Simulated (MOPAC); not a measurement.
**C3H5F (SMILES C/C=C\F): MNDOD**

Aim: the vertical ionisation energy of C3H5F at MNDOD, from 2 runs. 

Program for the calculation: MOPAC 23.2.5.

6 further runs of the same task are left out: 1 that didn't finish, 5 set aside as unsound or not needed.

**1. The structure to begin with**

C3H5F: 9 atoms, total charge 0, spin state singlet. SMILES: `C/C=C\F`. The shape was relaxed beforehand at MNDOD.

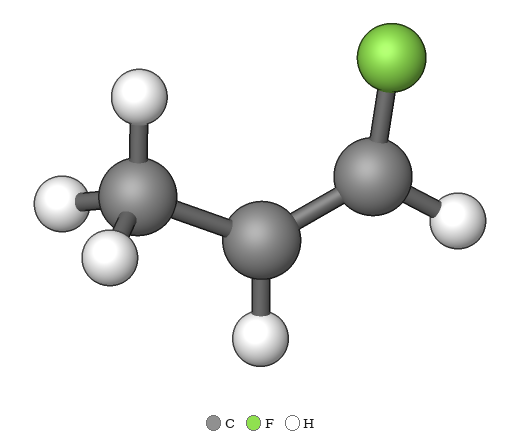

Viewed from a chosen angle; carbon grey, fluorine green, hydrogen white.

**2. The harmonic vibrations at MNDOD**

Contents of calc.mop:

```
MNDOD SINGLET FORCE THERMO THREADS=1 AUX(PRECISION=6)
C3H5F, MNDOD

C     -0.443255 +1     0.604738 +1    -0.925285 +1
C     -0.360934 +1    -0.295860 +1     0.263626 +1
C      0.706305 +1    -0.599555 +1     1.042282 +1
F      1.927136 +1    -0.120317 +1     0.869669 +1
H     -0.794155 +1     0.034617 +1    -1.811807 +1
H     -1.174197 +1     1.419722 +1    -0.736334 +1
H      0.522505 +1     1.077216 +1    -1.192987 +1
H     -1.312132 +1    -0.770050 +1     0.528558 +1
H      0.624268 +1    -1.287146 +1     1.896608 +1
```

Launch:

```bash
$ mopac calc.mop
```

calc.out:

```text
MOPAC v23.2.5
MNDOD CALCULATION RESULTS
[...]
           Empirical Formula: C3 H5 F  =     9 atoms
      MOLECULAR POINT GROUP   :   Cs
[...]
 DIPOLE           X         Y         Z       TOTAL
 POINT-CHG.     0.316    -1.397    -0.000     1.432
 HYBRID         0.156    -0.160    -0.000     0.223
 SUM            0.472    -1.556    -0.000     1.626
          GRADIENT NORM =   0.10153
[...]
         ENERGY IS NOT MEANINGFULL. ZERO POINT ENERGY PRINTED
[...]
 FREQUENCY          -136.35         C 1 -- H 5         +33.6% (-99.9%)      0.0%
[...]
 FREQUENCY           283.31         C 1 -- C 2         +25.8% (242.4%)      0.0%
[...]
 FREQUENCY          3266.98         C 1 -- H 7         +53.9% ( 75.5%)     98.7%
[...]
 FREQUENCY          3341.75         C 1 -- H 7         +44.3% ( 64.6%)     97.9%
[...]
 FREQUENCY          3358.93         C 3 -- H 9         +88.8% ( 95.2%)    100.0%
[...]
 FREQUENCY          3380.36         C 2 -- H 8         +87.7% ( 94.4%)    100.0%
[...]
   TEMP. (K)   PARTITION FUNCTION   H.O.F.    ENTHALPY  HEAT CAPACITY ENTROPY
                                   KCAL/MOL   CAL/MOLE    CAL/K/MOL  CAL/K/MOL
 298.00  VIB.     0.3525D+01                  1096.4389     8.3058     6.1833
         ROT.     0.4259D+05                   888.3052     2.9809    24.1640
         INT.     0.1502D+06                  1984.7441    11.2867    30.3473
         TRA.     0.4502D+27                  1480.5087     4.9681    38.1966
         TOT.                      -44.591    3465.2528    16.2548    68.5439
 200.00  VIB.     0.1970D+01                   448.2302     5.0550     3.5885
         ROT.     0.2342D+05                   596.1780     2.9809    22.9753
[...]
           FORCE CONSTANT IN CARTESIAN COORDINATES (Millidynes/A)
    ATOM   CHEMICAL       X               Y               Z
   NUMBER   SYMBOL  FORCE CONSTANT  FORCE CONSTANT  FORCE CONSTANT
      1       C        9.570771        9.169586        8.693627
      2       C       12.309475       12.662727        2.585586
      3       C       12.038684       16.919681        2.344384
      4       F        1.949443       11.735780        0.336106
      5       H        1.414760        1.899108        4.134871
      6       H        1.414524        1.900155        4.134060
      7       H        1.682437        5.224756        0.683555
      8       H        1.813730        5.484910        0.388751
      9       H        6.170479        1.224696        0.368756
[...]
 * JOB ENDED NORMALLY *
[...]
```

Run time: 0.06 s. Hardware: 1 thread of Intel Xeon 6975P-C (Granite Rapids), shared host.

**3. The doublet cation: a single-point energy at MNDOD**

Contents of calc.mop:

```
MNDOD CHARGE=1 DISP 1SCF DOUBLET UHF AUX(PRECISION=9) THREADS=1
C3H5F energy

C -0.443255 1 0.604738 1 -0.925285 1
C -0.360934 1 -0.295860 1 0.263626 1
C 0.706305 1 -0.599555 1 1.042282 1
F 1.927136 1 -0.120317 1 0.869669 1
H -0.794155 1 0.034617 1 -1.811807 1
H -1.174197 1 1.419722 1 -0.736334 1
H 0.522505 1 1.077216 1 -1.192987 1
H -1.312132 1 -0.770050 1 0.528558 1
H 0.624268 1 -1.287146 1 1.896608 1
```

Launch:

```bash
$ mopac calc.mop
```

calc.out:

```text
MOPAC v23.2.5
MNDOD CALCULATION RESULTS
[...]
           Empirical Formula: C3 H5 F  =     9 atoms
      MOLECULAR POINT GROUP   :   Cs
[...]
     SCF FIELD WAS ACHIEVED
[...]
                              SUM =        177.96321 KCAL/MOL = FINAL HEAT OF FORMATION
          TOTAL ENERGY            =       -924.34665 EV
          ELECTRONIC ENERGY       =      -2427.07482 EV
          CORE-CORE REPULSION     =       1502.72817 EV
          COSMO AREA              =         98.79 SQUARE ANGSTROMS
          COSMO VOLUME            =         81.77 CUBIC ANGSTROMS
          IONIZATION POTENTIAL    =         17.608266 EV
          ALPHA SOMO LUMO (EV)    =        -17.608 -7.539
          BETA  SOMO LUMO (EV)    =        -19.042 -9.328
          NO. OF ALPHA ELECTRONS  =         12
          NO. OF BETA  ELECTRONS  =         11
          MOLECULAR WEIGHT        =         60.0709         POINT GROUP:  Cs
[...]
                             CARTESIAN COORDINATES
   1    C       -0.443255000     0.604738000    -0.925285000
   2    C       -0.360934000    -0.295860000     0.263626000
   3    C        0.706305000    -0.599555000     1.042282000
   4    F        1.927136000    -0.120317000     0.869669000
   5    H       -0.794155000     0.034617000    -1.811807000
   6    H       -1.174197000     1.419722000    -0.736334000
   7    H        0.522505000     1.077216000    -1.192987000
   8    H       -1.312132000    -0.770050000     0.528558000
   9    H        0.624268000    -1.287146000     1.896608000
           Empirical Formula: C3 H5 F  =     9 atoms
      MOLECULAR POINT GROUP   :   Cs
[...]
              NET ATOMIC CHARGES AND DIPOLE CONTRIBUTIONS
  ATOM NO.   TYPE          CHARGE      No. of ELECS.   s-Pop       p-Pop
    1          C          -0.028442        4.0284     1.22028     2.80816
    2          C           0.138014        3.8620     1.26315     2.59883
    3          C           0.386919        3.6131     1.23104     2.38204
    4          F          -0.053655        7.0537     1.88274     5.17092
    5          H           0.101069        0.8989     0.89893
    6          H           0.101418        0.8986     0.89858
    7          H           0.064731        0.9353     0.93527
    8          H           0.136327        0.8637     0.86367
    9          H           0.153617        0.8464     0.84638
 DIPOLE           X         Y         Z       TOTAL
 POINT-CHG.    -3.218    -1.349     0.570     3.535
 HYBRID        -0.036    -0.136     0.162     0.215
 SUM           -3.254    -1.485     0.732     3.651
[...]
                    (S**2)  =    0.753748
[...]
 * JOB ENDED NORMALLY *
[...]
```

It took 0.02 s on 1 thread of Intel Xeon 6975P-C (Granite Rapids), shared host.

**4. What came out**

At MNDOD:

| quantity | value |
| --- | --- |
| run 2, MNDOD: heat of formation | -44.6 kcal/mol |
| run 2, MNDOD: lowest harmonic wavenumber | 136i cm⁻¹ (imaginary) |
| run 2, MNDOD: highest harmonic wavenumber | 3380 cm⁻¹ |
| doublet cation: total energy | -33.96911 Eh |
| doublet cation: HOMO energy (over α and β) | -17.61 eV |
| doublet cation: LUMO energy (over α and β) | -9.33 eV |
| doublet cation: heat of formation | 178.0 kcal/mol |
| doublet cation: ⟨S²⟩ | 0.754 |
| vertical ionisation energy (to the doublet cation) | 9.651 eV |

**Reading.** The vertical ionisation energy comes to 9.65 eV (223 kcal/mol). 1 mode is imaginary (lowest 136i cm⁻¹): a first-order saddle point.
